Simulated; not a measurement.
# Electron bands of 2H-WS₂ bilayer, 2H (AA') in an electric field

2H-WS₂ bilayer, 2H (AA'), a = 3.172 Å in the plane. Calculated with the r²SCAN functional (a plane-wave cutoff of 500 eV and 18 × 18 × 1 k-points). The field stands at right angles to the layer. Each panel has its zero at its own valence-band top.

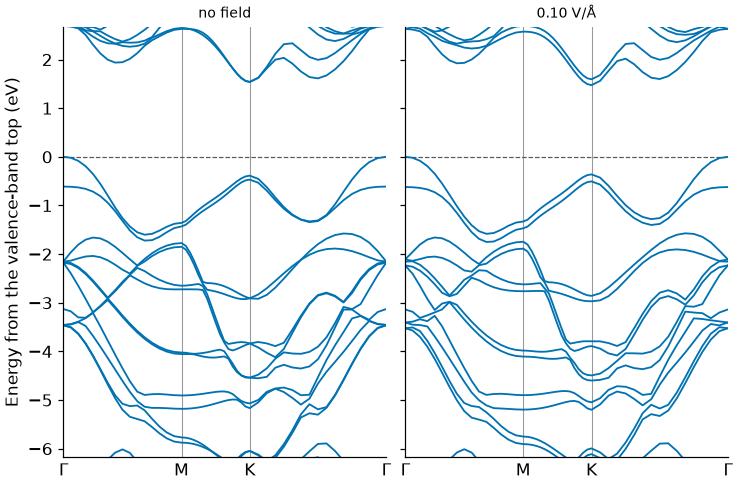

| field | gap on the path (eV) | smallest vertical gap (eV) | valence top | conduction bottom |
| --- | --- | --- | --- | --- |
| no field | 1.54 | 1.93 | Γ | K |
| 0.10 V/Å | 1.47 | 1.84 | Γ | K |

The gap on this path is largest with no field, 1.54 eV, and smallest with 0.10 V/Å, 1.47 eV. Spin–orbit coupling is left out.

Run times and hardware (r2SCAN-D4, WS2, 6 atoms, k-mesh 18×18×1, cutoff 500 eV), all on 4 threads of Arm Neoverse V1, shared host:

| run | wall time |
| --- | --- |
| SCF, bands and DOS | 42 s |
| SCF and bands (altered settings) | 1.8 min |
